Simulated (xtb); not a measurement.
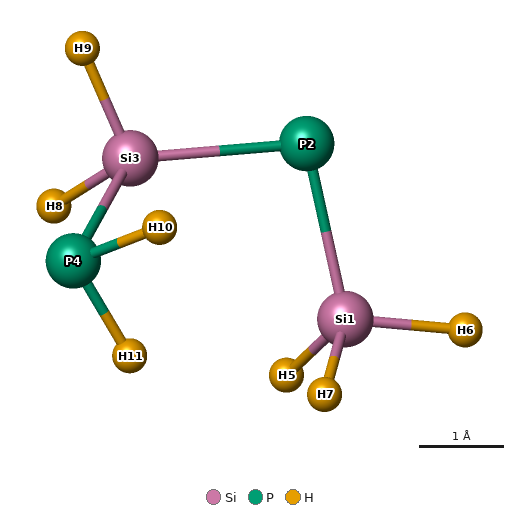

Fig. 1: The structure as given in the input (ball-and-stick view, seen at a tilt; atoms are numbered from 1 in the order of the input). Bond lengths as drawn: H–P 1.37 Å, H–Si 1.47 to 1.48 Å and P–Si 2.16 to 2.28 Å.

**Energy and gradient calculation, with input and output: Si2P2H7 (charge −1)**

Si2P2H7, charge −1, SMILES [SiH3][P-][SiH2]P, computed with GFN2-xTB (xtb 6.7.1).

The geometry comes from this level: GFN2-xTB.

### Input file (geom.xyz)
```
11

Si    -1.39313     1.29271    -0.38907
P     -0.26333     1.08480     1.45238
Si     0.51291    -0.90572     1.14812
P      1.84361    -1.32228    -0.65304
H     -2.49208     0.32515    -0.59067
H     -2.01719     2.62150    -0.41078
H     -0.62728     1.19813    -1.65001
H     -0.41519    -2.05082     1.00323
H      1.40690    -1.28570     2.25287
H      2.50038    -0.11825    -0.59186
H      0.94439    -0.83952    -1.57117
```

### File xtb.inp
```
$chrg -1
$spin 0
$end
```

Run as:
```bash
xtb geom.xyz --input xtb.inp --grad --json > run.log 2> xtb.err
```

### Log
```
* xtb version 6.7.1
   ID    Z sym.   atoms
    1   14 Si     1, 3
    2   15 P      2, 4
    3    1 H      5-11

           -------------------------------------------------
          |                Calculation Setup                |
           -------------------------------------------------

          program call               : xtb geom.xyz --input xtb.inp --grad --json
          coordinate file            : geom.xyz
          omp threads                :                     1

           -------------------------------------------------
          |                 G F N 2 - x T B                 |
           -------------------------------------------------

      * Hamiltonian:
        H0-scaling (s, p, d)           1.850000    2.230000    2.230000
        zeta-weighting                 0.500000
      * Dispersion:
        s8                             2.700000
        a1                             0.520000
        a2                             5.000000
        s9                             5.000000
      * Repulsion:
        kExp                           1.500000    1.000000
        rExp                           1.000000
      * Coulomb:
        alpha                          2.000000
        third order                    shell-resolved
        anisotropic                    true
        a3                             3.000000
        a5                             4.000000
        cn-shift                       1.200000
        cn-exp                         4.000000
        max-rad                        5.000000

          ...................................................
          :                      SETUP                      :
          :.................................................:
          :  # basis functions                  47          :
          :  # atomic orbitals                  43          :
          :  # shells                           19          :
          :  # electrons                        26          :
          :  max. iterations                   250          :
          :  Hamiltonian                  GFN2-xTB          :
          :  restarted?                      false          :
          :  GBSA solvation                  false          :
          :  PC potential                    false          :
          :  electronic temp.          300.0000000     K    :
          :  accuracy                    1.0000000          :
          :  -> integral cutoff          0.2500000E+02      :
          :  -> integral neglect         0.1000000E-07      :
          :  -> SCF convergence          0.1000000E-05 Eh   :
          :  -> wf. convergence          0.1000000E-03 e    :
          :  Broyden damping             0.4000000          :
          :  net charge                         -1          :
          :  unpaired electrons                  0          :
          ...................................................

 iter      E             dE          RMSdq      gap      omega  full diag
   1    -12.0375003 -0.120375E+02  0.904E+00    3.60       0.0  T
   2    -12.3562195 -0.318719E+00  0.444E+00    2.87       1.0  T
   3    -12.3740226 -0.178032E-01  0.288E+00    2.90       1.0  T
   4    -12.3744604 -0.437781E-03  0.233E+00    2.62       1.0  T
   5    -12.3788797 -0.441925E-02  0.129E+00    2.53       1.0  T
   6    -12.3790410 -0.161331E-03  0.763E-01    2.64       1.0  T
   7    -12.3795360 -0.494964E-03  0.322E-01    2.69       1.0  T
   8    -12.3795529 -0.169086E-04  0.163E-01    2.70       1.0  T
   9    -12.3796136 -0.607207E-04  0.687E-02    2.68       1.0  T
  10    -12.3796158 -0.221648E-05  0.347E-02    2.68       1.0  T
  11    -12.3796192 -0.342885E-05  0.152E-02    2.69       2.0  T
  12    -12.3796194 -0.151644E-06  0.664E-03    2.69       4.5  T
  13    -12.3796194 -0.352630E-07  0.167E-03    2.69      18.0  T
  14    -12.3796194 -0.165580E-09  0.777E-04    2.69      38.8  T
  15    -12.3796194 -0.417478E-09  0.316E-04    2.69      95.4  T

   *** convergence criteria satisfied after 15 iterations ***

         #    Occupation            Energy/Eh            Energy/eV
      -------------------------------------------------------------
         1        2.0000           -0.5738738             -15.6159
       ...           ...                  ...                  ...
         7        2.0000           -0.2906913              -7.9101
         8        2.0000           -0.2869893              -7.8094
         9        2.0000           -0.2845902              -7.7441
        10        2.0000           -0.2460714              -6.6959
        11        2.0000           -0.2316720              -6.3041
        12        2.0000           -0.2091083              -5.6901
        13        2.0000           -0.1677356              -4.5643 (HOMO)
        14                         -0.0690545              -1.8791 (LUMO)
        15                         -0.0634842              -1.7275
        16                         -0.0348180              -0.9474
        17                         -0.0266200              -0.7244
        18                         -0.0210091              -0.5717
       ...                                ...                  ...
        43                          1.5323487              41.6973
      -------------------------------------------------------------
                  HL-Gap            0.0986811 Eh            2.6852 eV
             Fermi-level           -0.1183951 Eh           -3.2217 eV

 SCC (total)                   0 d,  0 h,  0 min,  0.016 sec
 SCC setup                      ...        0 min,  0.000 sec (  0.582%)
 Dispersion                     ...        0 min,  0.000 sec (  0.321%)
 classical contributions        ...        0 min,  0.000 sec (  0.130%)
 integral evaluation            ...        0 min,  0.002 sec ( 14.205%)
 iterations                     ...        0 min,  0.009 sec ( 56.299%)
 molecular gradient             ...        0 min,  0.004 sec ( 27.606%)
 printout                       ...        0 min,  0.000 sec (  0.756%)

         :::::::::::::::::::::::::::::::::::::::::::::::::::::
         ::                     SUMMARY                     ::
         :::::::::::::::::::::::::::::::::::::::::::::::::::::
         :: total energy             -12.285118651170 Eh    ::
         :: gradient norm              0.000424171179 Eh/a0 ::
         :: HOMO-LUMO gap              2.685249024413 eV    ::
         ::.................................................::
         :: SCC energy               -12.379601486694 Eh    ::
         :: -> isotropic ES            0.112537774147 Eh    ::
         :: -> anisotropic ES          0.008337869215 Eh    ::
         :: -> anisotropic XC          0.001549507091 Eh    ::
         :: -> dispersion             -0.011581190352 Eh    ::
         :: repulsion energy           0.094482835525 Eh    ::
         :: add. restraining           0.000000000000 Eh    ::
         :: total charge              -1.000000000000 e     ::
         :::::::::::::::::::::::::::::::::::::::::::::::::::::

           -------------------------------------------------
          |                Property Printout                |
           -------------------------------------------------

    * Orbital Energies and Occupations

         #    Occupation            Energy/Eh            Energy/eV
      -------------------------------------------------------------
         1        2.0000           -0.5738738             -15.6159
         2        2.0000           -0.5420586             -14.7502
         3        2.0000           -0.4900580             -13.3352
         4        2.0000           -0.4075467             -11.0899
         5        2.0000           -0.3311519              -9.0111
         6        2.0000           -0.2992728              -8.1436
         7        2.0000           -0.2906913              -7.9101
         8        2.0000           -0.2869893              -7.8094
         9        2.0000           -0.2845902              -7.7441
        10        2.0000           -0.2460714              -6.6959
        11        2.0000           -0.2316720              -6.3041
        12        2.0000           -0.2091083              -5.6901
        13        2.0000           -0.1677356              -4.5643 (HOMO)
        14                         -0.0690545              -1.8791 (LUMO)
        15                         -0.0634842              -1.7275
        16                         -0.0348180              -0.9474
        17                         -0.0266200              -0.7244
        18                         -0.0210091              -0.5717
        19                         -0.0089551              -0.2437
        20                          0.0077224               0.2101
        21                          0.0177128               0.4820
        22                          0.0635116               1.7282
        23                          0.0802739               2.1844
        24                          0.0873061               2.3757
       ...                                ...                  ...
        43                          1.5323487              41.6973
      -------------------------------------------------------------
                  HL-Gap            0.0986811 Eh            2.6852 eV
             Fermi-level           -0.1183951 Eh           -3.2217 eV

     #   Z          covCN         q      C6AA      α(0)
     1  14 Si       3.702     0.451    98.387    18.996
     2  15 P        1.868    -0.753   222.757    28.195
     3  14 Si       3.710     0.473    97.786    18.936
     4  15 P        2.879    -0.502   184.859    24.432
     5   1 H        0.914    -0.150     7.683     4.335
     6   1 H        0.917    -0.156     8.032     4.433
     7   1 H        0.914    -0.152     7.794     4.367
     8   1 H        0.913    -0.125     6.549     4.003
     9   1 H        0.916    -0.135     6.963     4.127
    10   1 H        0.978     0.026     2.638     2.538
    11   1 H        0.978     0.025     2.656     2.547

 Mol. C6AA /au·bohr⁶  :       4222.018772
 Mol. C8AA /au·bohr⁸  :     191365.906980
 Mol. α(0) /au        :        116.908691

Wiberg/Mayer (AO) data.
largest (>0.10) Wiberg bond orders for each atom

 ---------------------------------------------------------------------------
     #   Z sym  total        # sym  WBO       # sym  WBO       # sym  WBO
 ---------------------------------------------------------------------------
     1  14 Si   3.857 --     2 P    1.163     6 H    0.879     5 H    0.876
                             7 H    0.871
     2  15 P    2.733 --     3 Si   1.284     1 Si   1.163
     3  14 Si   3.840 --     2 P    1.284     9 H    0.863     8 H    0.853
                             4 P    0.781
     4  15 P    2.952 --    10 H    0.993    11 H    0.992     3 Si   0.781
     5   1 H    0.978 --     1 Si   0.876
     6   1 H    0.975 --     1 Si   0.879
     7   1 H    0.977 --     1 Si   0.871
     8   1 H    0.984 --     3 Si   0.853
     9   1 H    0.981 --     3 Si   0.863
    10   1 H    0.999 --     4 P    0.993
    11   1 H    0.999 --     4 P    0.992
 ---------------------------------------------------------------------------

Topologies differ in total number of bonds
Writing topology from bond orders to xtbtopo.mol

molecular dipole:
                 x           y           z       tot (Debye)
 q only:       -0.714      -0.441      -0.904
   full:       -0.450      -0.609      -1.310       3.844
molecular quadrupole (traceless):
                xx          xy          yy          xz          yz          zz
 q only:        0.047       8.472      -0.884       2.453      -6.204       0.837
  q+dip:        1.396      11.156      -0.716       2.750      -6.649      -0.680
   full:        1.963      10.910      -1.937       2.549      -7.564      -0.026

           -------------------------------------------------
          | TOTAL ENERGY              -12.285118651170 Eh   |
          | GRADIENT NORM               0.000424171179 Eh/α |
          | HOMO-LUMO GAP               2.685249024413 eV   |
           -------------------------------------------------

------------------------------------------------------------------------
------------------------------------------------------------------------
 total:
 *  cpu-time:     0 d,  0 h,  0 min,  0.027 sec
 * ratio c/w:     1.000 speedup
 SCF:
 *  cpu-time:     0 d,  0 h,  0 min,  0.016 sec
 * ratio c/w:     1.000 speedup
```

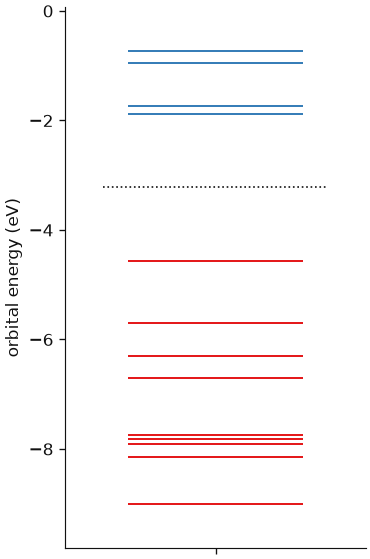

Fig. 2: Orbital energies near the frontier; the dotted line parts filled from empty levels, and levels within 0.02 eV of each other stand side by side. Highest filled −4.56 eV, lowest empty −1.88 eV, 2.68 eV apart.

### Summary

```csv
quantity,value
outcome,converged
electrons treated,26
total energy,−12.285119 hartree
dispersion energy,−0.011581 hartree
basis functions,47
largest force,0.014 eV/Å
HOMO,−4.56 eV
LUMO,−1.88 eV
hardware,"1 thread of Intel Xeon @ 2.50GHz (Skylake/Cascade Lake), 64 GiB of memory available, shared host"
peak memory,0.071 GiB
```
